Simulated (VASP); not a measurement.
# Driving VASP from ASE on CuO (Tenorite), part 2 of 4

Do ASE scripts that read CuO (Tenorite) from different structure formats give one answer, and do several routes find one equilibrium volume? All runs use LDA. Left out of this account: 1 further run (self-consistent run: a reference on another mesh). The start is a cell from a database of measured crystal structures.

VASP 6.6.1; LDA, no spin polarisation; plane waves and PAW (Cu, O).

Still holding for the runs below: This run has no spin polarisation, although Cu can carry a moment. Oxides and halides of Cu are often magnetic insulators, and a metal at this level, without U or exact exchange, may be an artefact.

So far. Step 2 (Total energy, forces and stress (LDA, through ASE)): The pressure is -8.80 GPa and the largest force 0.430 eV/Å, so the cell is not at a minimum at these settings.

### 3. Self-consistent run (LDA, through ASE)

System of this step: CuO (Tenorite). Symmetry: C2/c, No. 15, monoclinic system. The conventional cell has a = 4.684 Å, b = 3.423 Å, c = 5.129 Å, α = 90.00°, β = 99.54°, γ = 90.00°. Nearest to Cu lie 4 O at 1.95 to 1.96 Å. Nearest to O lie 4 Cu at 1.95 to 1.96 Å. Farther neighbours and most contacts between anions are not listed.

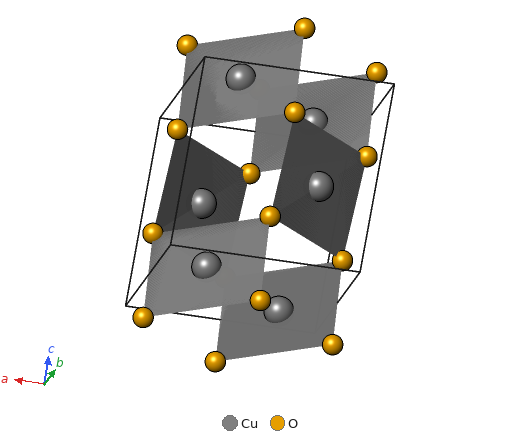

The cell of this step (copper grey, oxygen orange). Some periodic images of atoms are drawn too.

The single point through ASE, with the structure read from a CIF with its space group. The file expands to the conventional cell of 8 atoms, on a 4×6×4 mesh.

run.py

```python
import numpy as np
from ase.calculators.vasp import Vasp
from ase.io import read
from ase.dft.bandgap import bandgap

atoms = read('CuO.cif')

calc = Vasp(
    xc='lda',
    pp='LDA',
    prec='Accurate',
    encut=520,
    ediff=1e-06,
    nelm=100,
    ismear=-1,
    sigma=0.05,
    lreal=False,
    algo='Normal',
    nbands=42,
    lasph=True,
    lorbit=11,
    lwave=False,
    lcharg=False,
    kpar=4,
    isif=2,
    pp_version='64',
    setups={'Cu': '', 'O': ''},
    kpts=(4, 6, 4),
    gamma=True,
    txt='vasp.out',
)
atoms.calc = calc

print("energy (eV):", round(atoms.get_potential_energy(), 6))
print("Fermi level (eV):", round(calc.get_fermi_level(), 4))
print("forces (eV/A):")
print(np.round(atoms.get_forces(), 4))
print("stress (GPa, Voigt, tension positive):", np.round(atoms.get_stress() * 160.21766, 3))
gap, p1, p2 = bandgap(calc, direct=False)
print("gap on the mesh (eV):", round(gap, 4))
```

CuO.cif

```cif
data_CuO
_cell_length_a 4.68370000
_cell_length_b 3.42260000
_cell_length_c 5.12880000
_cell_angle_alpha 90.00000000
_cell_angle_beta 99.54000000
_cell_angle_gamma 90.00000000
_space_group_name_H-M_alt 'C2/c'
_space_group_name_Hall '-C 2yc'
_space_group_IT_number 15
loop_
_space_group_symop_operation_xyz
'x,y,z'
'-x,-y,-z'
'-x,y,-z+1/2'
'x,-y,z+1/2'
'x+1/2,y+1/2,z'
'-x+1/2,-y+1/2,-z'
'-x+1/2,y+1/2,-z+1/2'
'x+1/2,-y+1/2,z+1/2'
loop_
_atom_site_label
_atom_site_type_symbol
_atom_site_symmetry_multiplicity
_atom_site_Wyckoff_symbol
_atom_site_fract_x
_atom_site_fract_y
_atom_site_fract_z
_atom_site_occupancy
Cu1 Cu 4 c 0.7500000000 0.7500000000 0.0000000000 1
O1 O 4 e 0.5000000000 0.9184000000 0.2500000000 1
```

Potentials, in the order of the species: Cu and O (LDA family, release 64).

Run with:

```console
export ASE_VASP_COMMAND="mpirun -np 4 vasp_std"
python run.py
```

What it wrote:

```text
energy (eV): -46.299742
Fermi level (eV): 5.3886
forces (eV/A):
[[-0.      0.      0.    ]
 [-0.      0.      0.    ]
 [-0.      0.      0.    ]
 [-0.      0.      0.    ]
 [ 0.      0.4373 -0.    ]
 [-0.     -0.4373 -0.    ]
 [ 0.      0.4373 -0.    ]
 [ 0.     -0.4373  0.    ]]
stress (GPa, Voigt, tension positive): [ 9.79   5.299 11.508 -0.    -0.387 -0.   ]
gap on the mesh (eV): 0.0
```

Run time: 34 s. Hardware: 4 MPI ranks of Intel Xeon 6975P-C (Granite Rapids), shared host; peak memory 0.87 GiB; 2.1 min of CPU time.

ASE turned this into the INCAR:

```
ENCUT = 520.000000
SIGMA = 0.050000
EDIFF = 1.00e-06
ALGO = Normal
PREC = Accurate
ISIF = 2
ISMEAR = -1
KPAR = 4
LORBIT = 11
NBANDS = 42
NELM = 100
LASPH = .TRUE.
LCHARG = .FALSE.
LWAVE = .FALSE.
LREAL = .FALSE.
```

ASE turned this into the KPOINTS:

```
KPOINTS created by Atomic Simulation Environment
0
Gamma
4 6 4
0 0 0
```

VASP's own log, vasp.out:

```text
[banner, memory and clock lines left out]
running    4 mpi-ranks, on    1 nodes
 distrk:  each k-point on    1 cores,    4 groups
 distr:  one band on    1 cores,    1 groups

 POSCAR found type information on POSCAR CuO
 POSCAR found :  2 types and       8 ions
 LDA part: xc-table for (Slater(with rela. corr.)+CA(PZ))
 , standard interpolation
 POSCAR, INCAR and KPOINTS ok, starting setup
 FFT: planning ... GRIDC
 FFT: planning ... GRID_SOFT
 FFT: planning ... GRID
 WAVECAR not read
 entering main loop
       N       E                     dE             d eps       ncg     rms          rms(c)
DAV:   1     0.788612508231E+03    0.78861E+03   -0.31142E+04  3392   0.262E+03
DAV:   2     0.104690750781E+03   -0.68392E+03   -0.65176E+03  3390   0.550E+02
DAV:   3    -0.455633699247E+02   -0.15025E+03   -0.14233E+03  4526   0.268E+02
DAV:   4    -0.580677334811E+02   -0.12504E+02   -0.12159E+02  5206   0.836E+01
DAV:   5    -0.582617421300E+02   -0.19401E+00   -0.19333E+00  5062   0.138E+01    0.244E+01
DAV:   6    -0.532692319332E+02    0.49925E+01   -0.10464E+02  5098   0.186E+02    0.186E+01
DAV:   7    -0.459968645601E+02    0.72724E+01   -0.24273E+01  4192   0.139E+02    0.406E+00
DAV:   8    -0.464306026775E+02   -0.43374E+00   -0.58432E+00  4108   0.134E+01    0.243E+00
DAV:   9    -0.463308194303E+02    0.99783E-01   -0.21286E-01  5842   0.924E+00    0.785E-01
DAV:  10    -0.463217945128E+02    0.90249E-02   -0.42933E-02  5224   0.297E+00    0.568E-01
DAV:  11    -0.463179801092E+02    0.38144E-02   -0.24388E-02  5112   0.105E+00    0.109E-01
DAV:  12    -0.463180011406E+02   -0.21031E-04   -0.15057E-03  4494   0.432E-01    0.676E-02
DAV:  13    -0.463179924292E+02    0.87114E-05   -0.18165E-04  5776   0.215E-01    0.169E-02
DAV:  14    -0.463179868149E+02    0.56142E-05   -0.53625E-05  4520   0.880E-02    0.205E-03
DAV:  15    -0.463179869167E+02   -0.10174E-06   -0.96177E-07  2090   0.156E-02
   1 F= -.46317987E+02 E0= -.46299742E+02  d E =-.364897E-01
```

From OUTCAR (step 3):

```text
  LATTYP: Found a simple monoclinic cell.
 ALAT       =     4.6837000000
 B/A-ratio  =     0.7307470589
 C/A-ratio  =     1.0950317057
 COS(beta)  =    -0.1657361228

 Found     40 irreducible k-points:

   k-points           NKPTS =     40   k-points in BZ     NKDIM =     40   number of bands    NBANDS=     42

   dimension x,y,z NGX =    36 NGY =   28 NGZ =   40
   dimension x,y,z NGXF=    72 NGYF=   56 NGZF=   80

   ENCUT  =  520.0 eV  38.22 Ry    6.18 a.u.   8.71  6.36  9.54*2*pi/ulx,y,z

   NELECT =      68.0000    total number of electrons

 E-fermi :   5.3886

 k-point     1 :       0.0000    0.0000    0.0000
  band No.  band energies     occupation
    ...
     29       3.2443      2.00000
     30       3.6844      2.00000
     31       3.7371      2.00000
     32       4.1685      2.00000
     33       4.7396      2.00000
     34       5.6119      0.02270
     35       6.3240      0.00000
     36       6.4474      0.00000
     37       7.1322      0.00000
     38       8.6507      0.00000
    ...

 k-point     2 :       0.2500    0.0000   -0.0000
  band No.  band energies     occupation
    ...
     29       3.5426      2.00000
     30       3.6856      2.00000
     31       3.7590      2.00000
     32       3.9493      2.00000
     33       4.6329      2.00000
     34       5.5737      0.04813
     35       5.8361      0.00026
     36       6.2199      0.00000
     37       7.9806      0.00000
     38       9.2923      0.00000
    ...

  Total       -4.9542449     -2.6814492     -5.8238779      0.0000000      0.0000000      0.1960851
  in kB      -97.8983174    -52.9867559   -115.0826926      0.0000000      0.0000000      3.8747379
  external PRESSURE =     -88.6559220 kB  Pullay stress =       0.0000000 kB

  energy-cutoff  :      520.00
  volume of cell :       81.08
      direct lattice vectors                 reciprocal lattice vectors
     4.683700000  0.000000000  0.000000000     0.213506416  0.000000000  0.035881968
     0.000000000  3.422600000  0.000000000     0.000000000  0.292175539  0.000000000
    -0.850027427  0.000000000  5.057869395     0.000000000  0.000000000  0.197711709

 POSITION                                       TOTAL-FORCE (eV/Angst)
 -----------------------------------------------------------------------------------
      3.51277      2.56695      0.00000        -0.000000      0.000000      0.000000
      1.17092      0.85565      0.00000        -0.000000      0.000000      0.000000
      0.74591      2.56695      2.52893        -0.000000      0.000000      0.000000
      3.08776      0.85565      2.52893        -0.000000      0.000000      0.000000
      2.12934      3.14332      1.26447         0.000000      0.437316     -0.000000
      1.70433      0.27928      3.79340        -0.000000     -0.437316     -0.000000
     -0.21251      1.43202      1.26447         0.000000      0.437316     -0.000000
     -0.63752      1.99058      3.79340         0.000000     -0.437316      0.000000
 -----------------------------------------------------------------------------------
    total drift:                                0.000000     -0.000000      0.000000

  FREE ENERGIE OF THE ION-ELECTRON SYSTEM (eV)
  ---------------------------------------------------
  free  energy   TOTEN  =       -46.3179869167 eV

  energy  without entropy=      -46.2814972511  energy(sigma->0) =      -46.29974208

 total charge
# of ion       s       p       d       tot
------------------------------------------
    1        0.386   0.395   9.145   9.926
    2        0.386   0.395   9.145   9.926
    3        0.386   0.395   9.145   9.926
    4        0.386   0.395   9.145   9.926
    5        1.564   3.357   0.000   4.922
    6        1.564   3.357   0.000   4.922
    7        1.564   3.357   0.000   4.922
    8        1.564   3.357   0.000   4.922
--------------------------------------------------
tot          7.803  15.009  36.578  59.390

[... 2 parts as in an earlier step ...]

[... 7 further parts left out ...]
```

The k-mesh is coarse for a metal. At this level the cell is under a tension of 8.9 GPa, so at these settings it is away from equilibrium.

This step gave:

- SCF cycles: 15
- electrons: 68
- bands: 42
- irreducible k-points: 40
- free energy (TOTEN): -46.32 eV
- energy at zero smearing: -46.30 eV
- pressure: -8.866 GPa

Force by atom:

| atom | x (eV/Å) | y (eV/Å) | z (eV/Å) | size |
| --- | --- | --- | --- | --- |
| Cu1 | 0.000 | 0.000 | 0.000 | 0.000 |
| Cu2 | 0.000 | 0.000 | 0.000 | 0.000 |
| Cu3 | 0.000 | 0.000 | 0.000 | 0.000 |
| Cu4 | 0.000 | 0.000 | 0.000 | 0.000 |
| O5 | 0.000 | 0.437 | 0.000 | 0.437 |
| O6 | 0.000 | -0.437 | 0.000 | 0.437 |
| O7 | 0.000 | 0.437 | 0.000 | 0.437 |
| O8 | 0.000 | -0.437 | 0.000 | 0.437 |

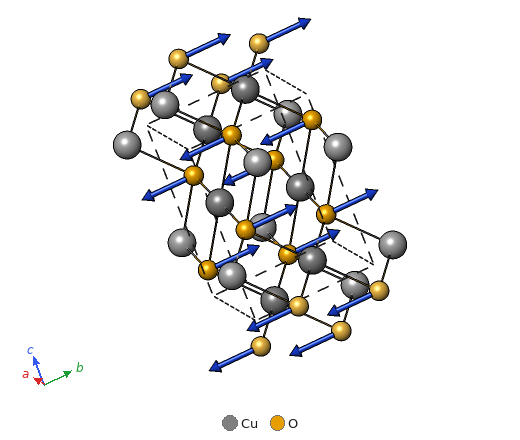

Force as arrows, the longest 0.437 eV/Å. Some periodic images of atoms are drawn too.

The energy lies -0.87 meV an atom from the first script, since this cell and mesh sample the zone at other points.

(Part 2 of 4 ends here.)

[Lines on the potential files, build, host, timing and source positions are cut from VASP's logs without a mark.]

[Logs are printed without paths, hosts, clocks, repeated set-up lines and the standing remarks that a program may print on its own settings, such as how far it seeks lower states.]

[Hosts, paths, dates, database ids (printed as entryN), source tags and the programs' standing remarks are cut or masked in the printed files.]

[A measured line is paired with the nearest computed mode of its activity, which favours agreement.]

[In band tables of VASP the shares of atoms and orbitals are scaled to a sum of 1 inside the atoms' spheres.]
